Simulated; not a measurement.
# PdWN3: one candidate structure, part 2 of 4

Aim: relax PdWN3 from this start, cubic perovskite type (Pm-3m, No. 221), and see where it ends.

DFT r2SCAN, scalar-relativistic, plane waves, PAW.

**3. Rough relaxation on the coarse mesh**

input.yaml reads:

```yaml
crystal:
  lattice:
    - [3.6527737837, 0.0, 0.0]
    - [0.0, 3.6527737837, 0.0]
    - [0.0, 0.0, 3.6527737837]
  atoms:
    - { symbol: Pd, position: [0.0, 0.0, 0.0] }
    - { symbol: W, position: [0.5, 0.5, 0.5] }
    - { symbol: "N", position: [0.0, 0.5, 0.5] }
    - { symbol: "N", position: [0.5, 0.0, 0.5] }
    - { symbol: "N", position: [0.5, 0.5, 0.0] }
basis:
  ecutwfc: 500
kpoints:
  mp_grid: { grid: [6, 6, 6] }
hamiltonian:
  xc: r2scan
scf:
  occupations: { method: gaussian, width: 0.1 }
  lower_state_search: "off"
output:
  forces: true
  stress: true
  eigenvalues: true
relax:
  adjacent_minimum: "off"
  f_tol: 0.04
  max_steps: 70
  cell: { stress_tol: 0.4 }
```

Started as:

```console
> dft run input.yaml --threads 1 --pin off --max-ram 2560MiB --backend cpu --events-out ev --progress --plain --runs-dir out
```

Standard output:

```text
Warning: RAYON_NUM_THREADS=1 ignored (pool sized by the plan → 1); use --threads N
Engine: dft, aarch64-unknown-linux-gnu
Pseudopotentials: kind: paw
Pseudopotential: Pd, paw, valence charge 18, recommended cutoff 500 eV (meta_gga), Pd.paw
Pseudopotential: W, paw, valence charge 14, recommended cutoff 500 eV (meta_gga), W.paw
Pseudopotential: N, paw, valence charge 5, recommended cutoff 500 eV (meta_gga), N.paw
Functional definition: r2SCAN
  parameter k0 = 0.174
  parameter k1 = 0.065
  parameter a1 = 4.9479
  exchange = r2scan_x(k0 = k0, k1 = k1, a1 = a1)
  correlation = r2scan_c
Crystal: 5 atoms, lattice volume = 48.738 Å³
Basis set: ecut = 500 eV, 1237 PW (Γ), exchange–correlation on 108×108×108 points (64 copies of the dense FFT grid, shifted against one another)
Bands: 29, of which v1, the nominal top of the filled ones, is band 24 counted from 1 (23 counted from 0)
Symmetry: 48 space group operations
Space group: Pm-3m (ITA 221), of the structure as read, at distance tolerance 3.7e-5 Å
k-points: 20 of 216
Non-local potential: Pd, projectors of the file, l = 0: 2, l = 1: 2, l = 2: 2, l = 3: 1
Non-local potential: W, projectors of the file, l = 0: 3, l = 1: 2, l = 2: 2, l = 3: 1
Non-local potential: N, projectors of the file, l = 0: 2, l = 1: 2, l = 2: 1
PAW form: soft (Blöchl's): semilocal exchange-correlation on the pseudo side does not see the compensation charge
PAW frozen core: Pd, regenerated for the run's functional (the file was generated under x = pbe(κ = 0.804, μ = 0.2195149727645171), c = pbe(β = 0.06672455060314922))
PAW frozen core: W, regenerated for the run's functional (the file was generated under x = pbe(κ = 0.804, μ = 0.2195149727645171), c = pbe(β = 0.06672455060314922))
PAW frozen core: N, regenerated for the run's functional (the file was generated under x = pbe(κ = 0.804, μ = 0.2195149727645171), c = pbe(β = 0.06672455060314922))
PAW one-centre angular grid: Pd, 590 points (default); XC on 160 Gauss nodes
PAW one-centre angular grid: W, 590 points (default); XC on 160 Gauss nodes
PAW one-centre angular grid: N, 302 points (default); XC on 160 Gauss nodes
Initial density: superposition of atomic densities (neutral atoms: chi_scale 0, normalization atom), corrected by the library's trained network
Initial wavefunctions: pseudopotential atomic-orbital guess
Functional: x = r2scan, c = r2scan; τ floored in thin density (d = 2e-4 eV/Å³)
SCF iter   1: F=-18530.905198 eV  HF=-18530.832923 eV  |F-HF|=7.23e-2  |Δ(HF+E_count)|=         —  Δρ=2.39e-2  dr2=1.07e-1  dr2_τ=6.01e-1  ethr=1.77e-3  ⟨swp⟩=5.8  Hψ=2478  notcnv=0
preconditioner: auto → Kerker (q_TF=auto, 2.712 Å⁻¹)  [metal: Δε(μ)=0.032 eV  Ē_g=9.709 eV  σ=0.100 eV  W_gap=0.18  n_scr=18 (ndim 8)  ℏωp=29.6 eV  f_vac=0.000  D(μ)=2.55/eV (n_scr^D=26)]
SCF iter   2: F=-18530.925876 eV  HF=-18530.946850 eV  |F-HF|=2.10e-2  |Δ(HF+E_count)|=   1.14e-1  Δρ=1.41e-2  dr2=4.58e-2  dr2_τ=5.28e-3  ethr=2.28e-4  ⟨swp⟩=2.6  Hψ=1255  notcnv=0  defer=13
SCF iter   3: F=-18530.936379 eV  HF=-18530.944379 eV  |F-HF|=8.00e-3  |Δ(HF+E_count)|=   2.47e-3  Δρ=7.85e-3  dr2=1.62e-2  dr2_τ=2.06e-3  ethr=9.75e-5  ⟨swp⟩=2.2  Hψ=953  notcnv=0  defer=13
SCF iter   4: F=-18530.942712 eV  HF=-18530.943239 eV  |F-HF|=5.27e-4  |Δ(HF+E_count)|=   1.14e-3  Δρ=1.44e-3  dr2=8.64e-4  dr2_τ=6.50e-5  ethr=3.44e-5  ⟨swp⟩=2.2  Hψ=935  notcnv=0  defer=13
SCF iter   5: F=-18530.943139 eV  HF=-18530.943195 eV  |F-HF|=5.63e-5  |Δ(HF+E_count)|=   4.40e-5  Δρ=5.10e-4  dr2=1.27e-4  dr2_τ=3.60e-5  ethr=1.84e-6  ⟨swp⟩=2.0  Hψ=889  notcnv=0  defer=13
SCF iter   6: F=-18530.943179 eV  HF=-18530.943197 eV  |F-HF|=1.77e-5  |Δ(HF+E_count)|=   1.78e-6  Δρ=2.10e-4  dr2=2.83e-5  dr2_τ=2.19e-6  ethr=2.70e-7  ⟨swp⟩=2.0  Hψ=916  notcnv=0  defer=13
SCF iter   7: F=-18530.943200 eV  HF=-18530.943200 eV  |F-HF|=6.73e-8  |Δ(HF+E_count)|=   2.63e-6  Δρ=3.44e-5  dr2=4.89e-7  dr2_τ=6.14e-8  ethr=6.01e-8  ⟨swp⟩=1.3  Hψ=582  notcnv=0  defer=13
SCF iter   8: F=-18530.943200 eV  HF=-18530.943200 eV  |F-HF|=3.60e-9  |Δ(HF+E_count)|=   9.75e-8  Δρ=9.90e-6  dr2=3.67e-8  dr2_τ=3.16e-9  ethr=2.13e-10  ⟨swp⟩=8.0  Hψ=2451  notcnv=0
SCF 1 converged in 8 iterations: F = -18530.943200 eV  dr2 = 3.67e-8
relax step   1: F+E_penalty+E_count = -18530.94319968 eV  Δ(F+E_penalty+E_count) = +0.000e0 eV  max|allowed force component| = 8.178e-30 eV/Å  Δτ_max = 0.0000 Å  P = +87.706 GPa  Ω = 48.738 Å³  (8 SCF iters, dr2 threshold 1.00e-7 eV, accepted)
Crystal: 5 atoms, lattice volume = 56.219 Å³
Basis set: ecut = 500 eV, 1365 PW (Γ), exchange–correlation on 108×108×108 points (64 copies of the dense FFT grid, shifted against one another)
Initial density: handed on by an earlier stage of this run
Initial wavefunctions: those handed on with the density
SCF iter   1: F=-18530.630972 eV  HF=-18532.860402 eV  |F-HF|=2.23e0  |Δ(HF+E_count)|=         —  Δρ=6.05e-2  dr2=3.58e0  dr2_τ=1.48e0  ethr=3.10e-3  ⟨swp⟩=8.8  Hψ=2884  notcnv=0
preconditioner: auto → Kerker (q_TF=auto, 2.648 Å⁻¹)  [metal: Δε(μ)=0.062 eV  Ē_g=8.810 eV  σ=0.100 eV  W_gap=0.34  n_scr=18 (ndim 8)  ℏωp=27.6 eV  f_vac=0.000  D(μ)=3.49/eV (n_scr^D=32)]
SCF iter   2: F=-18532.916785 eV  HF=-18533.438691 eV  |F-HF|=5.22e-1  |Δ(HF+E_count)|=   5.78e-1  Δρ=3.51e-2  dr2=6.69e-1  dr2_τ=1.91e-1  ethr=3.10e-3  ⟨swp⟩=2.3  Hψ=1132  notcnv=0  defer=16
SCF iter   3: F=-18533.258460 eV  HF=-18533.376435 eV  |F-HF|=1.18e-1  |Δ(HF+E_count)|=   6.23e-2  Δρ=1.32e-2  dr2=1.62e-1  dr2_τ=5.05e-3  ethr=1.42e-3  ⟨swp⟩=2.0  Hψ=970  notcnv=0  defer=5
SCF iter   4: F=-18533.313461 eV  HF=-18533.349464 eV  |F-HF|=3.60e-2  |Δ(HF+E_count)|=   2.70e-2  Δρ=8.49e-3  dr2=4.47e-2  dr2_τ=5.59e-3  ethr=3.44e-4  ⟨swp⟩=2.0  Hψ=1050  notcnv=0  defer=5
SCF iter   5: F=-18533.338588 eV  HF=-18533.344678 eV  |F-HF|=6.09e-3  |Δ(HF+E_count)|=   4.79e-3  Δρ=3.58e-3  dr2=8.20e-3  dr2_τ=3.09e-4  ethr=9.52e-5  ⟨swp⟩=1.2  Hψ=818  notcnv=0  defer=4
SCF iter   6: F=-18533.343898 eV  HF=-18533.344087 eV  |F-HF|=1.89e-4  |Δ(HF+E_count)|=   5.92e-4  Δρ=5.66e-4  dr2=3.12e-4  dr2_τ=3.79e-5  ethr=1.74e-5  ⟨swp⟩=1.1  Hψ=655  notcnv=0  defer=4
SCF iter   7: F=-18533.344016 eV  HF=-18533.344089 eV  |F-HF|=7.28e-5  |Δ(HF+E_count)|=   1.87e-6  Δρ=3.27e-4  dr2=8.99e-5  dr2_τ=2.97e-6  ethr=6.63e-7  ⟨swp⟩=2.4  Hψ=1007  notcnv=0  defer=4
SCF iter   8: F=-18533.344081 eV  HF=-18533.344082 eV  |F-HF|=5.22e-7  |Δ(HF+E_count)|=   7.08e-6  Δρ=4.17e-5  dr2=9.17e-7  dr2_τ=1.44e-7  ethr=1.91e-7  ⟨swp⟩=1.0  Hψ=573  notcnv=0  defer=4
SCF iter   9: F=-18533.344081 eV  HF=-18533.344081 eV  |F-HF|=1.89e-7  |Δ(HF+E_count)|=   1.50e-7  Δρ=1.78e-5  dr2=2.37e-7  dr2_τ=1.55e-8  ethr=1.06e-9  ⟨swp⟩=6.9  Hψ=2383  notcnv=0
the search or the solves at the SCF's close seem to have found levels that the self-consistency loop had missed (the run counts 1). By its estimate they hold under 1e-12 electrons; where the run keeps them, the occupations were computed again with them
SCF 2 converged in 9 iterations: F = -18533.344081 eV  dr2 = 2.37e-7
relax step   2: F+E_penalty+E_count = -18533.34408126 eV  Δ(F+E_penalty+E_count) = -2.401e0 eV  max|allowed force component| = 3.747e-30 eV/Å  Δτ_max = 0.0000 Å  P = +22.727 GPa  Ω = 56.219 Å³  energy of the carried Pulay correction = -8.624e-3 eV  (9 SCF iters, dr2 threshold 5.00e-7 eV, accepted)
Crystal: 5 atoms, lattice volume = 59.403 Å³
Basis set: ecut = 500 eV, 1503 PW (Γ), exchange–correlation on 108×108×108 points (64 copies of the dense FFT grid, shifted against one another)
iter 1 solved again at ethr=1.08e-3 eV; its pass at ethr=3.10e-3 eV (dr2=5.10e-1 eV) is discarded
SCF iter   1: F=-18533.213537 eV  HF=-18533.504839 eV  |F-HF|=2.91e-1  |Δ(HF+E_count)|=         —  Δρ=2.19e-2  dr2=5.10e-1  dr2_τ=1.88e-1  ethr=1.08e-3  ⟨swp⟩=1.0  Hψ=3636  notcnv=0
preconditioner: auto → Kerker (q_TF=auto, 2.624 Å⁻¹)  [metal: Δε(μ)=0.093 eV  Ē_g=8.379 eV  σ=0.100 eV  W_gap=0.48  n_scr=18 (ndim 8)  ℏωp=26.8 eV  f_vac=0.000  D(μ)=2.72/eV (n_scr^D=26)]
SCF iter   2: F=-18533.478226 eV  HF=-18533.636135 eV  |F-HF|=1.58e-1  |Δ(HF+E_count)|=   1.31e-1  Δρ=1.68e-2  dr2=1.86e-1  dr2_τ=3.79e-2  ethr=1.08e-3  ⟨swp⟩=2.0  Hψ=872  notcnv=0
SCF iter   3: F=-18533.604747 eV  HF=-18533.620561 eV  |F-HF|=1.58e-2  |Δ(HF+E_count)|=   1.56e-2  Δρ=5.07e-3  dr2=2.21e-2  dr2_τ=6.89e-4  ethr=3.97e-4  ⟨swp⟩=1.6  Hψ=835  notcnv=0
SCF iter   4: F=-18533.601072 eV  HF=-18533.619174 eV  |F-HF|=1.81e-2  |Δ(HF+E_count)|=   1.39e-3  Δρ=5.46e-3  dr2=2.12e-2  dr2_τ=2.86e-3  ethr=4.69e-5  ⟨swp⟩=2.0  Hψ=1016  notcnv=0
SCF iter   5: F=-18533.612141 eV  HF=-18533.616950 eV  |F-HF|=4.81e-3  |Δ(HF+E_count)|=   2.22e-3  Δρ=2.84e-3  dr2=5.76e-3  dr2_τ=1.64e-4  ethr=4.51e-5  ⟨swp⟩=1.0  Hψ=655  notcnv=0
SCF iter   6: F=-18533.616029 eV  HF=-18533.616232 eV  |F-HF|=2.02e-4  |Δ(HF+E_count)|=   7.18e-4  Δρ=5.06e-4  dr2=2.52e-4  dr2_τ=2.98e-5  ethr=1.23e-5  ⟨swp⟩=2.1  Hψ=828  notcnv=0
SCF iter   7: F=-18533.616160 eV  HF=-18533.616222 eV  |F-HF|=6.22e-5  |Δ(HF+E_count)|=   9.75e-6  Δρ=2.73e-4  dr2=7.21e-5  dr2_τ=1.69e-6  ethr=5.36e-7  ⟨swp⟩=1.4  Hψ=598  notcnv=0
SCF iter   8: F=-18533.616212 eV  HF=-18533.616214 eV  |F-HF|=2.37e-6  |Δ(HF+E_count)|=   7.49e-6  Δρ=5.91e-5  dr2=2.86e-6  dr2_τ=7.68e-8  ethr=1.53e-7  ⟨swp⟩=1.0  Hψ=576  notcnv=0
SCF iter   9: F=-18533.616214 eV  HF=-18533.616214 eV  |F-HF|=2.22e-8  |Δ(HF+E_count)|=   3.71e-7  Δρ=6.82e-6  dr2=3.13e-8  dr2_τ=1.08e-9  ethr=1.06e-9  ⟨swp⟩=4.3  Hψ=2240  notcnv=0
SCF 3 converged in 9 iterations: F = -18533.616214 eV  dr2 = 3.13e-8
relax step   3: F+E_penalty+E_count = -18533.61621387 eV  Δ(F+E_penalty+E_count) = -2.721e-1 eV  max|allowed force component| = 3.608e-29 eV/Å  Δτ_max = 0.0000 Å  P = +5.791 GPa  Ω = 59.403 Å³  energy of the carried Pulay correction = -1.193e-2 eV  (9 SCF iters, dr2 threshold 5.00e-7 eV, accepted)
[... 13 lines left out ...]
relax step   4: F+E_penalty+E_count = -18533.63830124 eV  Δ(F+E_penalty+E_count) = -2.209e-2 eV  max|allowed force component| = 8.566e-30 eV/Å  Δτ_max = 0.0000 Å  P = +0.654 GPa  Ω = 60.575 Å³  energy of the carried Pulay correction = -1.311e-2 eV  (8 SCF iters, dr2 threshold 5.00e-7 eV, accepted)
[... 10 lines left out ...]
relax step   5: F+E_penalty+E_count = -18533.63846749 eV  Δ(F+E_penalty+E_count) = -1.663e-4 eV  max|allowed force component| = 7.284e-30 eV/Å  Δτ_max = 0.0000 Å  P = +0.003 GPa  Ω = 60.733 Å³  energy of the carried Pulay correction = -1.326e-2 eV  (6 SCF iters, dr2 threshold 5.00e-7 eV, accepted)
Basis set: ecut = 500 eV, 1551 PW (Γ), exchange–correlation on 120×120×120 points (64 copies of the dense FFT grid, shifted against one another)
Initial wavefunctions: pseudopotential atomic-orbital guess (no wavefunctions were taken with the density)
iter 1 solved again at ethr=3.04e-7 eV; its pass at ethr=3.10e-3 eV (dr2=1.43e-4 eV) is discarded
SCF iter   1: F=-18533.656434 eV  HF=-18533.656207 eV  |F-HF|=2.27e-4  |Δ(HF+E_count)|=         —  Δρ=9.56e-4  dr2=6.95e-5  dr2_τ=4.31e-4  ethr=3.04e-7  ⟨swp⟩=3.1  Hψ=3756  notcnv=0
preconditioner: auto → Kerker (q_TF=auto, 2.614 Å⁻¹)  [metal: Δε(μ)=0.024 eV  Ē_g=8.208 eV  σ=0.100 eV  W_gap=0.13  n_scr=18 (ndim 8)  ℏωp=26.5 eV  f_vac=0.000  D(μ)=3.27/eV (n_scr^D=26)]
SCF iter   2: F=-18533.656422 eV  HF=-18533.656384 eV  |F-HF|=3.80e-5  |Δ(HF+E_count)|=   1.77e-4  Δρ=5.22e-4  dr2=4.87e-5  dr2_τ=2.73e-5  ethr=1.48e-7  ⟨swp⟩=2.0  Hψ=1109  notcnv=0
SCF iter   3: F=-18533.656417 eV  HF=-18533.656445 eV  |F-HF|=2.82e-5  |Δ(HF+E_count)|=   6.11e-5  Δρ=2.73e-4  dr2=4.01e-5  dr2_τ=7.20e-6  ethr=1.04e-7  ⟨swp⟩=2.2  Hψ=784  notcnv=0
SCF iter   4: F=-18533.656450 eV  HF=-18533.656450 eV  |F-HF|=1.47e-7  |Δ(HF+E_count)|=   4.50e-6  Δρ=3.81e-5  dr2=5.35e-7  dr2_τ=2.68e-7  ethr=8.53e-8  ⟨swp⟩=1.4  Hψ=747  notcnv=0
SCF iter   5: F=-18533.656449 eV  HF=-18533.656449 eV  |F-HF|=1.04e-7  |Δ(HF+E_count)|=   1.17e-6  Δρ=1.93e-5  dr2=1.90e-7  dr2_τ=3.12e-8  ethr=1.14e-9  ⟨swp⟩=2.1  Hψ=845  notcnv=0
SCF iter   6: F=-18533.656449 eV  HF=-18533.656449 eV  |F-HF|=3.64e-10  |Δ(HF+E_count)|=   2.64e-8  Δρ=1.97e-6  dr2=1.07e-9  dr2_τ=3.12e-10  ethr=6.81e-12  ⟨swp⟩=4.0  Hψ=2604  notcnv=0
SCF 6 converged in 6 iterations: F = -18533.656449 eV  dr2 = 1.07e-9
relax step   6: F+E_penalty+E_count = -18533.65644872 eV  Δ(F+E_penalty+E_count) = -1.798e-2 eV  max|allowed force component| = 2.761e-30 eV/Å  Δτ_max = 0.0000 Å  P = +0.201 GPa  Ω = 60.733 Å³  stress off target by 2.01e-1 GPa  SCF on the basis re-selected at this cell (its energy is not comparable with the rows above)  (6 SCF iters)
basis re-selected at this cell: Δ(F+E_penalty+E_count) = -1.798e-2 eV, ΔP = +0.197 GPa vs the last step (what re-selecting the basis moved, of the pressure what is left beyond the Pulay correction that the steps carried, after the strain that the cell walked since its last selection, with what the two solves' SCF thresholds leave and, on support functions, any second-order correction that the steps lacked; it is no measure of the basis error at this ecutwfc). The dense FFT grid was sized anew with the basis: this SCF ran on 30×30×30 points, the steps before it on 27×27×27, so part of this shift can come from that change (see relax.cell in the input reference). This SCF's stress stands 2.01e-1 GPa from its target on what of the cell is left free (relax.cell.stress_tol is 4.00e-1 GPa) and its largest allowed force component is 2.76e-30 eV/Å (relax.f_tol is 4.00e-2 eV/Å): within both
SCF converged after 6 iterations
Free energy (F): -18533.656449 eV
Harris-Foulkes:  -18533.656449 eV  (|F-HF|=3.64e-10)
Internal energy: -18533.640102 eV  (E = F + TS)
E sigma→0 (E₀):  -18533.648275 eV
Entropy (-TS):   -0.016347 eV (-3.269 meV/atom)
Fermi energy:    12.601538 eV
--- Per-component energies (eV) ---
  E_band       = -440.342402
  E_kinetic    = 1345.558089
  E_local      = -3607.779540  (includes V_loc(G=0)·N_el)
  E_nonlocal   = 357.856360
  E_hartree    = 1346.347820
  E_xc         = -581.259717
  E_vxc        = -735.273808  (∫ρ·V_xc dr)
  E_paw        = -12750.683077  (= ΣΔE_a)
  E_vpaw       = -537.880999  (= ΣTr[D̂ρ^β])
  E_aug_tail   = 0.000101  (compensation charges beyond the density's cutoff)
  E_vtau       = 44.482390  (kinetic-family band-sum trace: ∫τ·v_τ [+ j·A + Jᵃ·Aᵃ] dr)
  E_ewald      = -4642.551409
  E_core_change = -1.128729  (= ΣΔE_core)
  E_smearing   = -0.016347  (= −TS)
  E_closure    = 0.000000  (closes the sum)
  Σ components = -18533.656449   (vs F -18533.656449, Δ=0.00e0)
--- Forces (eV/Å), atoms counted from 1 ---
  atom   1  Pd     0.00000000     0.00000000    -0.00000000
  atom   2  W     -0.00000000     0.00000000     0.00000000
  atom   3  N      0.00000000    -0.00000000    -0.00000000
  atom   4  N     -0.00000000    -0.00000000    -0.00000000
  atom   5  N      0.00000000    -0.00000000    -0.00000000
  max |Σ_I F_I| component: 1.97e-30 eV/Å
--- Stress (GPa, compression-positive) ---
        0.200901      -0.000000      -0.000000
       -0.000000       0.200901       0.000000
       -0.000000       0.000000       0.200901
  P = ⅓ Tr σ = 0.2009 GPa (2.009 kbar)
--- Band table (eV; the first three rows and the last of 20) ---
  k-point 0: bands = ["-73.1867", "-63.8653", "-38.1225", "-38.1225", "-38.1225", "-27.4929", "-27.4929", "-27.4929", "-4.0443", "-2.4455", "-2.4455", "8.9986", "8.9986", "8.9986", "10.7514", "10.7514", "10.7514", "10.8160", "10.8160", "11.4652", "11.4652", "11.4652", "12.1939", "12.1939", "12.1939", "13.1165", "13.1165", "13.1165", "15.4378"]
  k-point 1: bands = ["-73.1867", "-63.8652", "-38.1231", "-38.1224", "-38.1224", "-27.5030", "-27.4922", "-27.4922", "-3.8695", "-2.4281", "-2.2805", "8.3008", "8.8767", "8.8767", "9.9866", "9.9866", "10.1674", "10.8175", "10.8670", "11.0225", "11.6721", "11.6721", "12.0986", "12.1726", "12.1726", "13.0325", "14.2978", "14.2978", "16.1421"]
  k-point 2: bands = ["-73.1867", "-63.8651", "-38.1243", "-38.1223", "-38.1223", "-27.5230", "-27.4908", "-27.4908", "-3.5600", "-2.3929", "-1.7956", "6.7103", "8.6711", "8.6711", "9.1570", "9.1570", "9.5138", "9.6047", "10.9669", "11.1362", "11.5081", "11.5081", "12.7185", "12.7815", "12.7815", "12.8473", "15.9750", "15.9750", "17.6656"]
  k-point 19: bands = ["-73.1866", "-63.8647", "-38.1245", "-38.1245", "-38.1245", "-27.5265", "-27.5265", "-27.5265", "-1.2175", "-1.2175", "-1.2175", "5.8261", "5.8775", "5.8775", "6.4151", "6.4151", "6.4151", "11.2075", "11.2075", "11.2075", "11.3242", "11.3242", "13.0833", "13.0833", "13.0833", "15.8804", "17.6569", "17.6569", "17.6569"]
--- Relaxed structure (5 steps of the walk, 5 accepted, 1 SCFs on fresh bases) ---
  F+E_penalty+E_count = -18533.65644872 eV   max|allowed force component| = 2.761e-30 eV/Å   (the final SCF, on the basis selected at the relaxed cell)
  cell:  # Å, volume = 60.7328 Å³
    - [3.9307404518130364, -1.003088512701691e-35, -4.975319023000359e-34]
    - [-1.003088512701691e-35, 3.9307404518130364, -2.5679065925163143e-34]
    - [1.6049416203226965e-35, -2.5679065925163143e-34, 3.9307404518130364]
  atoms:
    - { symbol: Pd, position: [-1.960715994140764e-35, 1.153362349488006e-36, -9.336742829316496e-37] }
    - { symbol: W, position: [0.5, 0.5, 0.5] }
    - { symbol: N, position: [8.403068546401976e-36, 0.5, 0.5] }
    - { symbol: N, position: [0.5, 6.041421830626483e-37, 0.5] }
    - { symbol: N, position: [0.5, 0.5, 1.6476604993254042e-37] }
```

Run time: 35 s. Hardware: 1 thread of Arm Neoverse V1, shared host; peak memory 0.47 GiB.

Step by step:

| step | E - E(step 1) (eV/cell) | largest force component (eV/Å) | pressure (GPa) | volume (Å³) |
| --- | --- | --- | --- | --- |
| 1 | 0.0000 | 0.0000 | 87.71 | 48.74 |
| 2 | -2.4009 | 0.0000 | 22.73 | 56.22 |
| 3 | -2.6730 | 0.0000 | 5.79 | 59.40 |
| 4 | -2.6951 | 0.0000 | 0.65 | 60.58 |
| 5 | -2.6953 | 0.0000 | 0.00 | 60.73 |
| 6 | -2.7132 | 0.0000 | 0.20 | 60.73 |

Step 1 is the start. Step 6 repeats the geometry before it on a plane-wave basis chosen anew for that cell, so its energy need not be comparable with the rows above.

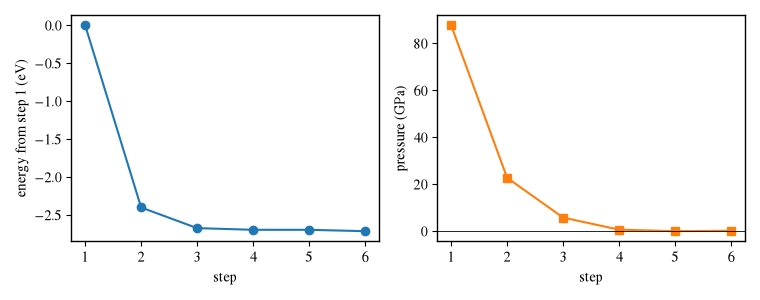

Energy and pressure along the relaxation.

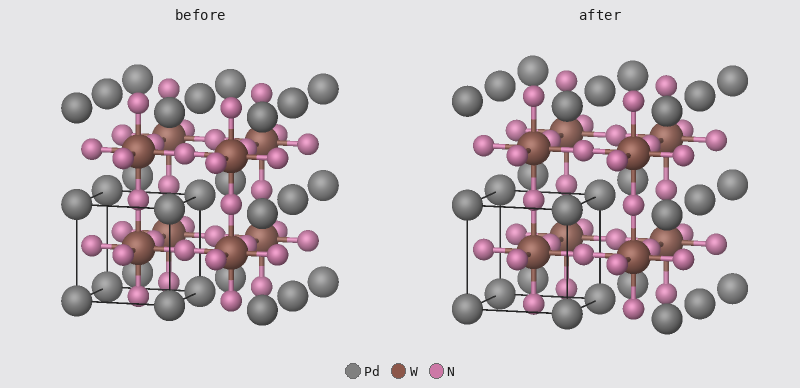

Before and after, at one scale.

|  | before | after | change |
| --- | --- | --- | --- |
| a (Å) | 3.653 | 3.931 | +7.6 % |
| b (Å) | 3.653 | 3.931 | +7.6 % |
| c (Å) | 3.653 | 3.931 | +7.6 % |
| volume (Å³/atom) | 9.75 | 12.15 | +24.6 % |
| shortest distance (Å) | 1.826 | 1.965 | +7.6 % |
| space group (0.01 Å) | Pm-3m | Pm-3m | same |

Forces and stress were held to the start's 48 operations: a distortion of lower symmetry was not tested.

(Part 2 of 4 ends here.)
